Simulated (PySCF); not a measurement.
# C8H9N: a tour of settings

Which settings matter for C8H9N (`c1ccc(C2CC2)nc1`), and how do bad ones show?

Computed with PySCF 2.14.0, with density-fitted response routines of our own, on a single molecule, in the gas phase or a continuum. Atoms are numbered from 0 throughout.

## 1. The starting structure

18 atoms, charge 0, multiplicity 1; geometry from: GFN2-xTB.

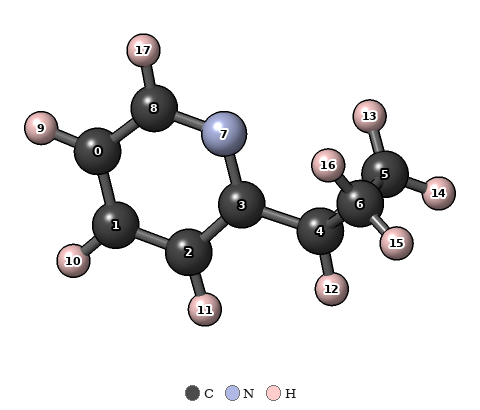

As it starts; carbon dark grey, nitrogen light blue, hydrogen pink, atoms numbered; sticks join atoms by distance.

## 2. TDDFT and polarisability: KT3/def2-SVPD

What the job is given:

```
{"job": {"kind": "uv", "xc": "KT3", "basis": "def2-SVPD", "nstates": 3, "ntriplets": 2, "tda": false, "scf": {"conv": 1e-11}}, "charge": 0, "multiplicity": 1}
C      2.690153    -0.095957     0.489321
C      2.361661     0.705985    -0.593588
C      1.032022     0.840237    -0.947303
C      0.063764     0.163016    -0.204833
C     -1.366979     0.276533    -0.540657
C     -2.259423    -0.921714    -0.333532
C     -2.380910     0.249836     0.575680
N      0.386316    -0.607671     0.830342
C      1.657419    -0.729218     1.162049
H      3.715187    -0.223595     0.800500
H      3.131690     1.219438    -1.152061
H      0.739027     1.458291    -1.782917
H     -1.574989     0.914783    -1.390689
H     -1.787222    -1.809414     0.056832
H     -3.036482    -1.105679    -1.060055
H     -3.244165     0.892168     0.490468
H     -1.989744     0.148691     1.575613
H      1.853914    -1.369412     2.013172
```

Method: TDDFT KT3/def2-SVPD, vertical, gas phase, core orbitals frozen in the response.

Run with:

```
$ OMP_NUM_THREADS=1 python probes_run.py task.json out
```

One launch serves the whole session: the jobs run in the order shown.

Output:

```text
final grid: 149008 points
cycle   1  E = -370.5923803825  dE =  1.263e+00  |g| = 5.280e-01  |ddm| = 1.362e+01
cycle   2  E = -370.4973055510  dE =  9.507e-02  |g| = 8.052e-01  |ddm| = 4.222e+00
cycle   3  E = -370.6705998283  dE = -1.733e-01  |g| = 1.548e-01  |ddm| = 2.783e+00
cycle   4  E = -370.6752985614  dE = -4.699e-03  |g| = 7.077e-02  |ddm| = 6.729e-01
cycle   5  E = -370.6765826594  dE = -1.284e-03  |g| = 1.676e-02  |ddm| = 3.435e-01
cycle   6  E = -370.6766502039  dE = -6.754e-05  |g| = 7.642e-03  |ddm| = 6.872e-02
cycle   7  E = -370.6766654366  dE = -1.523e-05  |g| = 1.127e-03  |ddm| = 3.089e-02
cycle   8  E = -370.6766657266  dE = -2.900e-07  |g| = 5.346e-04  |ddm| = 4.341e-03
cycle   9  E = -370.6766657937  dE = -6.717e-08  |g| = 1.908e-04  |ddm| = 1.997e-03
cycle  10  E = -370.6766658037  dE = -9.951e-09  |g| = 5.506e-05  |ddm| = 6.687e-04
cycle  11  E = -370.6766658045  dE = -7.657e-10  |g| = 2.135e-05  |ddm| = 2.157e-04
cycle  12  E = -370.6766658046  dE = -1.149e-10  |g| = 4.001e-06  |ddm| = 6.602e-05
cycle  13  E = -370.6766658046  dE = -1.592e-12  |g| = 3.616e-06  |ddm| = 2.086e-05
cycle  14  E = -370.6766658046  dE = -2.046e-12  |g| = 2.581e-07  |ddm| = 1.142e-05
converged SCF energy = -370.6766658046

Static polarisability (au): isotropic 98.561, principal 66.461 96.452 132.769

Singlet excitations
state   eV       nm        f      main configurations
  1   4.6151    268.6   0.00251   H-1->L 0.98
  2   4.8404    256.1   0.00001   H-1->L+1 0.99
  3   4.8905    253.5   0.05826   H->L 0.85, H-2->L+1 0.09

Triplet excitations (Tamm-Dancoff, eV): 4.0646 4.0681
```

Wall time 45 s (1 thread of Intel Xeon 6975P-C, shared host); peak memory 0.73 GiB.

The orbitals next to the gap, with their largest atomic shares:

```csv
orbital,eV,atoms
HOMO−3,-7.33,"C5 33 %, C6 33 %, C4 13 %"
HOMO−2,-7.11,"N7 25 %, C1 24 %, C2 18 %"
HOMO−1,-5.98,"N7 56 %, C8 10 %, C3 9 %"
HOMO,-5.97,"C0 17 %, C2 14 %, C3 13 %"
LUMO,-1.57,"C1 24 %, N7 22 %, C8 12 %"
LUMO+1,-1.15,"C0 18 %, C3 18 %, C8 18 %"
LUMO+2,0.00,"C1 11 %, C2 11 %, H11 11 %"
```

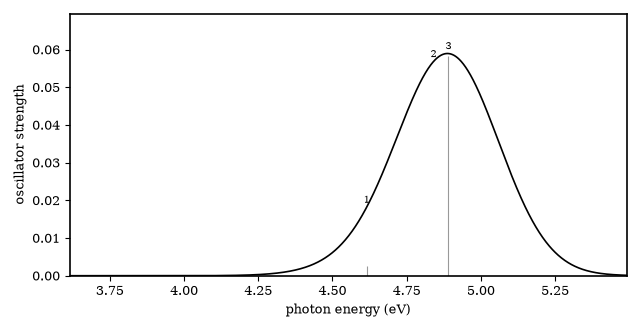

Absorption spectrum from the 3 singlet states computed; above the last one it falls off for lack of states. Lines are broadened to a width of 0.40 eV (Gaussian).

Ground-state properties from the same run:

```csv
property,computed
dipole moment (D),1.48
polarisability (Å³),14.61
HOMO–LUMO gap (eV),4.40
−ε(HOMO) (eV),5.97
```

## 3. Excited states and response: B97-2/3-21G

Settings changed since step 2:

```diff
@@ -1,2 +1,2 @@
-{"job": {"kind": "uv", "xc": "KT3", "basis": "def2-SVPD", "nstates": 3, "ntriplets": 2, "tda": false, "scf": {"conv": 1e-11}}, "charge": 0, "multiplicity": 1}
+{"job": {"kind": "uv", "xc": "B97-2", "basis": "3-21G", "nstates": 6, "ntriplets": 0, "tda": true, "scf": {"aux": "def2-qzvpp-jkfit"}}, "charge": 0, "multiplicity": 1}
 C      2.690153    -0.095957     0.489321
```

Level: TDA B97-2/3-21G, vertical, gas phase, core orbitals frozen in the response.

Output:

```text
final grid: 149008 points
cycle   1  E = -362.8196098498  dE =  1.503e+00  |g| = 3.289e-01  |ddm| = 4.654e+00
cycle   2  E = -362.8167770791  dE =  2.833e-03  |g| = 3.720e-01  |ddm| = 9.730e-01
cycle   3  E = -362.8481965501  dE = -3.142e-02  |g| = 7.933e-02  |ddm| = 5.113e-01
cycle   4  E = -362.8493288684  dE = -1.132e-03  |g| = 3.430e-02  |ddm| = 1.259e-01
cycle   5  E = -362.8496058929  dE = -2.770e-04  |g| = 1.029e-02  |ddm| = 6.007e-02
cycle   6  E = -362.8496369225  dE = -3.103e-05  |g| = 1.509e-03  |ddm| = 1.520e-02
cycle   7  E = -362.8496374011  dE = -4.785e-07  |g| = 7.137e-04  |ddm| = 3.088e-03
cycle   8  E = -362.8496375376  dE = -1.365e-07  |g| = 1.581e-04  |ddm| = 1.165e-03
cycle   9  E = -362.8496375437  dE = -6.169e-09  |g| = 5.358e-05  |ddm| = 2.531e-04
cycle  10  E = -362.8496375445  dE = -8.089e-10  |g| = 1.038e-05  |ddm| = 8.944e-05
converged SCF energy = -362.8496375445

Static polarisability (au): isotropic 76.580, principal 40.447 79.335 109.957

Singlet excitations
state   eV       nm        f      main configurations
  1   5.0033    247.8   0.00598   H-1->L 0.80, H->L 0.19
  2   5.2246    237.3   0.00001   H-1->L+1 0.80, H->L+1 0.19
  3   5.5989    221.4   0.06389   H->L 0.61, H-2->L+1 0.19, H-1->L 0.15
  4   6.5194    190.2   0.36012   H->L+1 0.61, H-1->L+1 0.15, H-2->L 0.12
  5   7.0333    176.3   0.00176   H-3->L 0.98
  6   7.2818    170.3   0.03740   H-4->L 0.53, H-2->L+1 0.22, H-2->L 0.08
```

It took 7.4 s on 1 thread of Intel Xeon 6975P-C, shared host.

In short: HOMO -6.64 eV, LUMO -0.33 eV; lowest singlet 5.00 eV.

## 4. Shielding tensors: PBE0/cc-pVDZ-PP

Settings changed since step 3:

```diff
@@ -1,2 +1,2 @@
-{"job": {"kind": "uv", "xc": "B97-2", "basis": "3-21G", "nstates": 6, "ntriplets": 0, "tda": true, "scf": {"aux": "def2-qzvpp-jkfit"}}, "charge": 0, "multiplicity": 1}
+{"job": {"kind": "nmr", "xc": "PBE0", "basis": "cc-pVDZ-PP", "pop": false, "scf": {"max_cycle": 95}}, "charge": 0, "multiplicity": 2}
 C      2.690153    -0.095957     0.489321
```

With the program's defaults for keys left out, this is: PBE0/cc-pVDZ-PP.

Output:

```text
KeyError: 'Element c (Z=6) not found in basis cc-pVDZ-PP version 0'
```

Run time: 0.01 s. Hardware: 1 thread of Intel Xeon 6975P-C, shared host.

Diagnosis: The basis cc-pVDZ-PP has no functions for an element of the molecule, so the input was refused before any integral. Besides, the multiplicity was changed in this input. The remedy is to choose a basis that covers all elements, and undo the other change.

## 5. Indirect couplings: PBE0/pcSseg-1 in chloroform

Settings changed since step 4:

```diff
@@ -1,2 +1,2 @@
-{"job": {"kind": "nmr", "xc": "PBE0", "basis": "cc-pVDZ-PP", "pop": false, "scf": {"max_cycle": 95}}, "charge": 0, "multiplicity": 2}
+{"job": {"kind": "j", "xc": "PBE0", "basis": "pcSseg-1", "solvent": "chloroform", "grid": 3}, "charge": 0, "multiplicity": 1}
 C      2.690153    -0.095957     0.489321
```

Level: PBE0/pcSseg-1 indirect spin-spin coupling, non-relativistic, IEF-PCM chloroform.

Output:

```text
coarse grid: 15336 points
cycle   1  E = -364.4248941725  dE =  1.664e+00  |g| = 3.819e-01  |ddm| = 4.029e+00
cycle   2  E = -364.4248653757  dE =  2.880e-05  |g| = 4.127e-01  |ddm| = 8.189e-01
cycle   3  E = -364.4644094320  dE = -3.954e-02  |g| = 6.044e-02  |ddm| = 3.854e-01
cycle   4  E = -364.4649313234  dE = -5.219e-04  |g| = 3.377e-02  |ddm| = 6.557e-02
cycle   5  E = -364.4651710819  dE = -2.398e-04  |g| = 8.367e-03  |ddm| = 3.769e-02
cycle   6  E = -364.4651865003  dE = -1.542e-05  |g| = 3.069e-03  |ddm| = 1.069e-02
cycle   7  E = -364.4651888585  dE = -2.358e-06  |g| = 5.162e-04  |ddm| = 3.145e-03
final grid: 215120 points
cycle   8  E = -364.5176751617  dE = -4.956e-05  |g| = 8.286e-03  |ddm| = 5.263e-02
cycle   9  E = -364.5176724653  dE =  2.696e-06  |g| = 9.149e-03  |ddm| = 1.769e-02
cycle  10  E = -364.5176928200  dE = -2.035e-05  |g| = 1.407e-03  |ddm| = 9.175e-03
cycle  11  E = -364.5176932790  dE = -4.590e-07  |g| = 3.435e-04  |ddm| = 1.535e-03
cycle  12  E = -364.5176933039  dE = -2.490e-08  |g| = 1.048e-04  |ddm| = 3.729e-04
cycle  13  E = -364.5176933065  dE = -2.613e-09  |g| = 2.505e-05  |ddm| = 1.211e-04
cycle  14  E = -364.5176933066  dE = -1.497e-10  |g| = 4.562e-06  |ddm| = 2.631e-05
converged SCF energy = -364.5176933066

Indirect spin-spin couplings (Hz)
  i      j    bonds     total        FC       PSO       DSO        SD
  0 C    9 H    1    159.936   158.711     0.343     0.883         -
  0 C   10 H    2     -2.842    -1.610    -0.885    -0.347         -
  0 C   11 H    3      5.869     6.057     0.314    -0.502         -
  0 C   13 H    6     -0.240    -0.176     0.065    -0.129         -
  0 C   14 H    6      0.192     0.268     0.159    -0.235         -
  0 C   15 H    6      0.194     0.269     0.159    -0.234         -
  0 C   16 H    6     -0.239    -0.175     0.064    -0.128         -
  0 C   17 H    2      4.207     5.284    -0.738    -0.339         -
  1 C    9 H    2     -2.885    -1.601    -0.924    -0.359         -
  1 C   10 H    1    157.653   156.691     0.100     0.862         -
  1 C   11 H    2     -2.879    -1.570    -0.980    -0.328         -
  1 C   13 H    5      0.152     0.212     0.104    -0.165         -
  1 C   14 H    5     -0.212    -0.157     0.171    -0.226         -
  1 C   15 H    5     -0.213    -0.158     0.171    -0.226         -
  1 C   16 H    5      0.151     0.212     0.104    -0.164         -
  1 C   17 H    3      6.054     6.236     0.335    -0.518         -
  2 C    9 H    3      5.981     6.163     0.323    -0.504         -
  2 C   10 H    2     -2.808    -1.542    -0.941    -0.324         -
  2 C   11 H    1    158.435   157.179     0.282     0.973         -
  2 C   12 H    3      2.004     2.210    -0.410     0.204         -
  2 C   13 H    4     -0.362    -0.317     0.137    -0.182         -
  2 C   16 H    4     -0.359    -0.315     0.137    -0.181         -
  2 C   17 H    4     -2.893    -2.818     0.389    -0.463         -
  3 C    9 H    4     -2.295    -2.290     0.401    -0.405         -
  3 C   10 H    3      6.233     6.354     0.305    -0.426         -
  3 C   11 H    2     -0.347     0.907    -1.115    -0.139         -
  3 C   12 H    2      0.965     1.428    -0.493     0.031         -
  3 C   13 H    3      4.210     4.307    -0.298     0.201         -
  3 C   14 H    3      1.970     2.024     0.247    -0.301         -
  3 C   15 H    3      1.977     2.032     0.247    -0.302         -
  3 C   16 H    3      4.203     4.299    -0.298     0.201         -
  3 C   17 H    3     10.047    10.312     0.277    -0.541         -
  4 C    9 H    5      0.886     0.942     0.246    -0.303         -
  4 C   10 H    4      0.607     0.620     0.244    -0.257         -
  4 C   11 H    3      2.397     2.470    -0.259     0.186         -
  4 C   12 H    1    163.522   161.643     0.740     1.139         -
  4 C   13 H    2     -2.888    -3.024     0.311    -0.175         -
  4 C   14 H    2     -1.941    -1.997     0.285    -0.229         -
  4 C   15 H    2     -1.941    -1.997     0.286    -0.229         -
  4 C   16 H    2     -2.890    -3.026     0.310    -0.174         -
  4 C   17 H    4     -0.667    -0.632     0.274    -0.309         -
  5 C    9 H    6     -0.535    -0.494     0.190    -0.232         -
  5 C   10 H    5      0.221     0.257     0.204    -0.240         -
  5 C   11 H    4     -0.478    -0.429     0.141    -0.189         -
  5 C   12 H    2     -2.194    -2.241     0.311    -0.264         -
  5 C   13 H    1    169.680   168.070     0.706     0.905         -
  5 C   14 H    1    167.242   165.515     0.897     0.830         -
  5 C   15 H    2     -3.128    -3.064     0.294    -0.358         -
  5 C   16 H    2     -2.859    -2.820     0.256    -0.296         -
  5 C   17 H    5      0.241     0.248     0.151    -0.158         -
  6 C    9 H    6     -0.536    -0.495     0.190    -0.231         -
  6 C   10 H    5      0.222     0.258     0.204    -0.240         -
  6 C   11 H    4     -0.477    -0.429     0.141    -0.189         -
  6 C   12 H    2     -2.185    -2.232     0.311    -0.264         -
  6 C   13 H    2     -2.864    -2.824     0.256    -0.295         -
  6 C   14 H    2     -3.114    -3.050     0.295    -0.359         -
  6 C   15 H    1    167.249   165.523     0.896     0.831         -
  6 C   16 H    1    169.701   168.090     0.706     0.905         -
  6 C   17 H    5      0.242     0.249     0.151    -0.158         -
  7 N    9 H    3     -1.547    -1.692    -0.068     0.214         -
  7 N   10 H    4      0.766     0.754    -0.175     0.187         -
  7 N   11 H    3     -1.144    -1.186    -0.168     0.209         -
  7 N   12 H    3     -2.649    -2.888     0.061     0.178         -
  7 N   13 H    4      0.456     0.475     0.184    -0.204         -
  7 N   16 H    4      0.448     0.469     0.183    -0.204         -
  7 N   17 H    2     -7.815    -8.936     1.021     0.099         -
  8 C    9 H    2     -0.329     0.957    -0.982    -0.304         -
  8 C   10 H    3      6.334     6.487     0.345    -0.498         -
  8 C   11 H    4     -1.993    -2.000     0.462    -0.454         -
  8 C   12 H    4      1.035     1.131     0.275    -0.372         -
  8 C   14 H    5     -0.236    -0.189     0.240    -0.287         -
  8 C   15 H    5     -0.236    -0.190     0.240    -0.286         -
  8 C   17 H    1    171.027   170.086    -0.054     0.994         -
  9 H   10 H    3      5.818     6.057     0.287    -0.526         -
  9 H   12 H    6     -0.231    -0.031     0.967    -1.167         -
  9 H   14 H    7     -0.262    -0.098     0.770    -0.933         -
  9 H   15 H    7     -0.263    -0.099     0.769    -0.932         -
  9 H   17 H    3      3.521     3.717     0.287    -0.483         -
 10 H   11 H    3      6.187     6.410     0.185    -0.409         -
 10 H   13 H    6     -0.174    -0.012     0.727    -0.889         -
 10 H   16 H    6     -0.174    -0.012     0.727    -0.889         -
 10 H   17 H    4      0.801     1.131     1.592    -1.922         -
 11 H   12 H    4      0.221    -0.088    -1.662     1.970         -
 11 H   14 H    5     -0.198    -0.102     0.485    -0.581         -
 11 H   15 H    5     -0.198    -0.102     0.486    -0.582         -
 11 H   17 H    5      0.841     1.178     1.606    -1.943         -
 12 H   13 H    3      3.174     3.495     2.287    -2.609         -
 12 H   14 H    3      6.253     6.276     0.146    -0.168         -
 12 H   15 H    3      6.253     6.276     0.145    -0.168         -
 12 H   16 H    3      3.169     3.490     2.287    -2.608         -
 13 H   14 H    2     -6.947    -6.817     2.805    -2.935         -
 13 H   15 H    3      4.739     5.120     2.381    -2.762         -
 13 H   16 H    3      7.381     7.402     0.051    -0.072         -
 14 H   15 H    3      6.986     7.080     0.394    -0.487         -
 14 H   16 H    3      4.738     5.119     2.382    -2.763         -
 15 H   16 H    2     -6.931    -6.800     2.809    -2.940         -
```

Wall time 28 s (1 thread of Intel Xeon 6975P-C, shared host); peak memory 1 GiB.

The basis is not made for couplings: without tight functions at the nuclei these values are rough.

Couplings of 1 Hz or more over one to four bonds, nine at most for each number, with means over like pairs (isotopes 13C, 1H, 15N):

```csv
pair,bonds,J (Hz),Fermi contact (Hz),dihedral (°)
C8–H17,1,171.0,170.1,–
C5–H13,1,169.7,168.1,–
C5–H14,1,167.2,165.5,–
C4–H12,1,163.5,161.6,–
C0–H9,1,159.9,158.7,–
C2–H11,1,158.4,157.2,–
C1–H10,1,157.7,156.7,–
N7–H17,2,-7.8,-8.9,–
H13–H14,2,-6.9,-6.8,–
C0–H17,2,4.2,5.3,–
C5–H15,2,-3.1,-3.1,–
C4–H13,2,-2.9,-3.0,–
C1–H9,2,-2.9,-1.6,–
C1–H11,2,-2.9,-1.6,–
C5–H16,2,-2.9,-2.8,–
C0–H10,2,-2.8,-1.6,–
C3–H17,3,10.0,10.3,180
H13–H16,3,7.4,7.4,0
H14–H15,3,7.0,7.1,0
C8–H10,3,6.3,6.5,-180
H12–H14,3,6.3,6.3,2
C3–H10,3,6.2,6.4,180
H10–H11,3,6.2,6.4,0
C1–H17,3,6.1,6.2,180
C2–H9,3,6.0,6.2,-180
C2–H17,4,-2.9,-2.8,–
C3–H9,4,-2.3,-2.3,–
C8–H11,4,-2.0,-2.0,–
C8–H12,4,1.0,1.1,–
```

The spin-dipole term was not solved, so all couplings lack that part.

The response was solved for the nuclei of H alone, so couplings that need other nuclei can be missing.

Quadrupole couplings from the field gradients of the same density:

```csv
atom,isotope,eQq/h (MHz),η
N7,14N,-5.050,0.27
```

[end of part 1 of 2]
